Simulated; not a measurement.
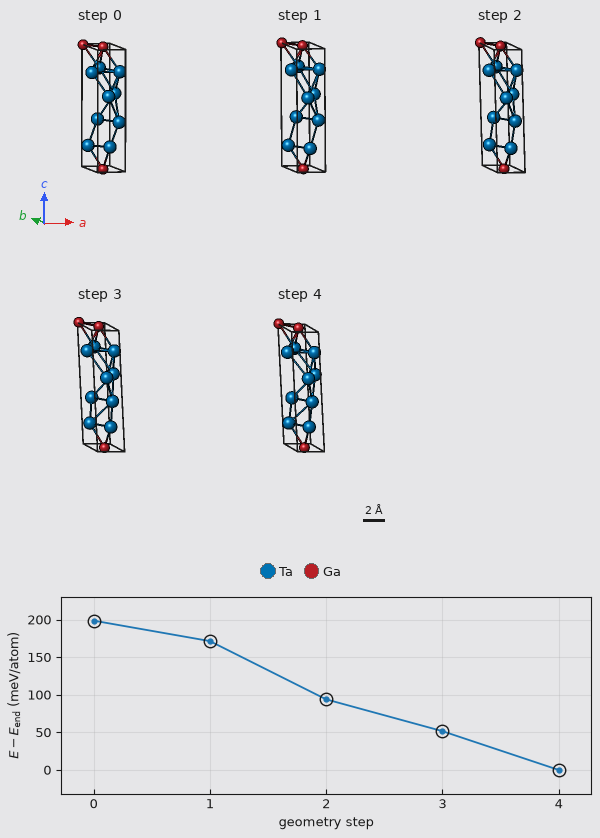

Frames of a relaxation of crystalline Ta4Ga (a generated structure, set up in P1) (coarse preliminary run), marked on the history of the run. Style: ball-and-stick. Shown: the cell of the calculation, slightly off an axis.

Computed with DFT PBE, scalar-relativistic, plane waves, PAW. Settings: plane-wave cutoff 420 eV; k-point mesh 8 × 4 × 2; occupations gaussian; smearing width 0.2 eV; no spin polarisation; cell and atoms relaxed; force threshold 0.025 eV/Å; at most 60 steps.

### What happens along the run?

The run was cut off at its time limit before the relaxation converged, so the last structure is only a point on the way. The largest move relative to the cell is that of a Ta atom, 0.43 Å roughly along −a. By element the largest moves are Ta 0.43 Å, Ga 0.11 Å. The volume changes by −0.2 %, with a 2.889 → 2.839 Å (−1.7 %), b 5.104 → 5.368 Å (+5.2 %), c 12.198 → 11.916 Å (−2.3 %), α 90.2° → 86.8°, β 90.6° → 95.4°, γ 90.3° → 84.0°. Among the contacts that change: Ta–Ta 3.954 → 3.242 Å, Ta–Ta 3.918 → 3.216 Å, Ta–Ta 2.886 → 3.331 Å, Ta–Ta 3.023 → 3.455 Å. New bonds form, among them: Ta–Ta (3.92 → 3.22 Å), Ta–Ta (3.95 → 3.24 Å). The space group stays P1 (No. 1). The energy falls by 199 meV per atom in 4 geometry steps. The largest force component goes from 2.1 to 0.81 eV/Å. The pressure goes from 3.94 to 0.40 GPa. Cost: 9.4 min on 1 thread of Intel(R) Xeon(R) Processor @ 2.50GHz (Skylake/Cascade Lake), on a shared host, peak memory 0.66 GiB. From step 0 to 1: a Ta atom moves most (0.20 Å), volume +2.5 %, energy −27.2 meV per atom. From step 1 to 2: Ta atoms move most (0.19 Å), volume −1.2 %, energy −77.5 meV per atom. From step 2 to 3: Ta atoms move most (0.19 Å), volume −1.6 %, energy −42.3 meV per atom. From step 3 to 4: a Ta atom moves most (0.19 Å), energy −51.6 meV per atom.
